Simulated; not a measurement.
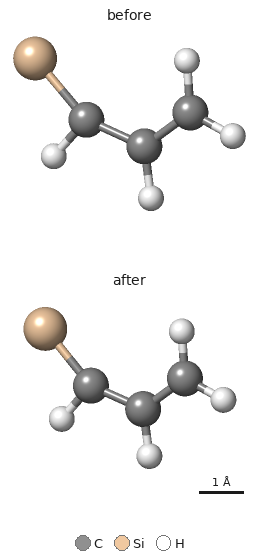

The structure of C3H4Si before (top) and after (bottom) a relaxation, at one scale.

The picture is a ball-and-stick view, seen at a tilt.



These are results of RKS PBE-D4/def2-SVP, not measurements. Settings: force threshold 0.03 eV/Å; at most 250 steps.

**What changed between the two?**

The largest move after the best rigid fit is that of the Si atom, 0.29 Å. Largest moves by element: Si 0.29 Å, H 0.25 Å, C 0.15 Å. Among the contacts that change: C–Si 1.904 → 1.731 Å, C–C 1.610 → 1.446 Å, C–C 1.498 → 1.358 Å, C–H 1.258 → 1.135 Å. After 4 geometry steps the energy has fallen by 44.0 kcal/mol. Largest force component: 3 eV/Å at the start, 0.029 eV/Å at the end. The run took 5 s on 2 threads of AMD EPYC 7B13, on a shared host.
